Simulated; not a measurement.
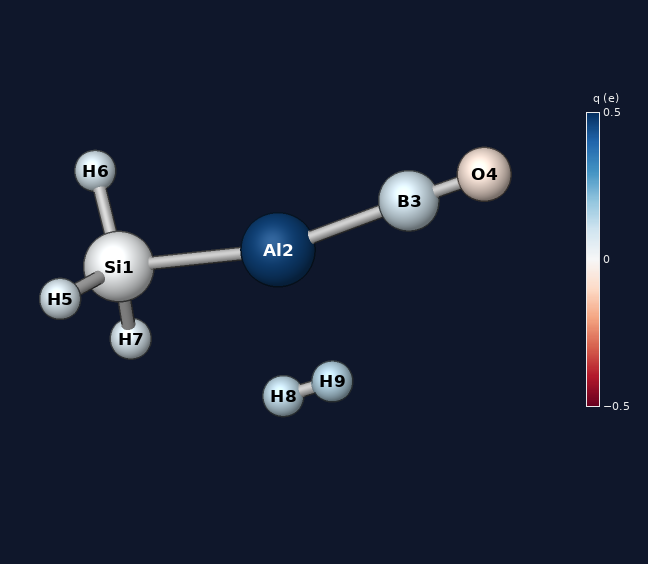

Atoms are coloured by their Mulliken charges. State: charge +1, singlet. Computed geometry: PBE0-D4/def2-TZVP optimisation. No frequency run is at hand to confirm it as a minimum. Level of theory: RKS PBE0-D4/def2-TZVP.

> Which atom carries the highest charge (most positive or least negative)?

Al2 (0.47 e).

> And the lowest?

O4 (−0.06 e).

Give the Mulliken charges atom by atom.

```json
{"atom": "Si1", "value (e)": "0.01"}
{"atom": "Al2", "value (e)": "0.47"}
{"atom": "B3", "value (e)": "0.09"}
{"atom": "O4", "value (e)": "−0.06"}
{"atom": "H5", "value (e)": "0.07"}
{"atom": "H6", "value (e)": "0.08"}
{"atom": "H7", "value (e)": "0.07"}
{"atom": "H8", "value (e)": "0.12"}
{"atom": "H9", "value (e)": "0.14"}
```

Mulliken values depend strongly on the basis set and can even reverse the polarity of a bond.

Cost: the PBE0-D4/def2-TZVP run behind this (9 atoms in its input) took 84 s of wall time on 2 threads of Arm Neoverse V2. The command was `dft run in.yaml --threads 2 --pin off --events-out ev --progress --plain --max-ram 4352MiB`. The host was shared, and the program was a development build.
